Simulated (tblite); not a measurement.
Run report: C2H3O5S (charge −1), relaxed scan

System: C2H3O5S, charge −1.
Method: GFN2-xTB relaxed scan under a harmonic restraint, gas phase (tblite 0.8.0).

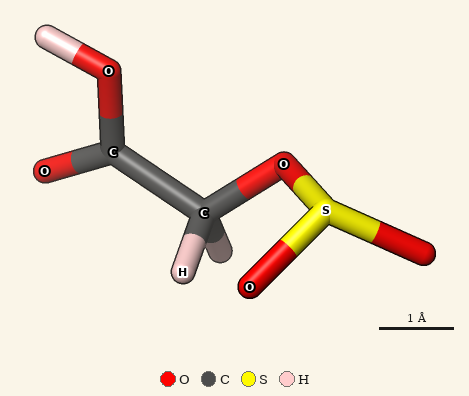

*The input geometry (stick view, seen at a tilt).*

Bond lengths as drawn: C–C 1.50 Å, C–H 1.10 to 1.12 Å, C–O 1.21 to 1.36 Å, H–O 0.97 Å and O–S 1.47 to 1.86 Å.

The input:
```
{"job": {"xc": "GFN2-xTB", "basis": "xTB", "coordinate": [["t", [7, 4, 6, 5], 0.3333333333333333], ["t", [4, 6, 7, 5], 0.3333333333333333], ["t", [6, 7, 4, 5], 0.3333333333333333]], "kind": "drive"}, "charge": -1, "multiplicity": 1}
O     -1.944613    -0.965628     1.552332
C     -1.335409    -0.450463     0.637644
O     -1.960083     0.359686    -0.228795
C      0.134523    -0.608810     0.384070
O      0.529223    -0.372016    -0.898785
S      1.696776     1.067929    -1.065100
O      2.963404     0.456821    -1.487899
O      1.741649     1.538768     0.340780
H     -2.893784     0.435444     0.022972
H      0.440725    -1.605985     0.744111
H      0.633013     0.146926     1.045325
```

The first line tells a small driver script what to run in tblite; the rest is the geometry in Å.

Run as:
```bash
OMP_NUM_THREADS=1 python <driver script> task.json out
```

Output:
```
point  coordinate     E/eV
  0    -40.600     -806.95557
  1    -33.700     -806.80119
  2    -21.000     -806.13835
  3      0.200     -805.68581
  4     20.700     -806.15254
  5     33.400     -806.78361
  6     40.300     -806.92378
  7     45.500     -806.78507
```

Key numbers:

- outcome: converged
- hardware: 1 CPU thread, shared host
- wall time: 1.7 s
- peak memory: 0.18 GiB

Hardware used: one thread of Arm Neoverse V2. The machine was shared with other jobs.
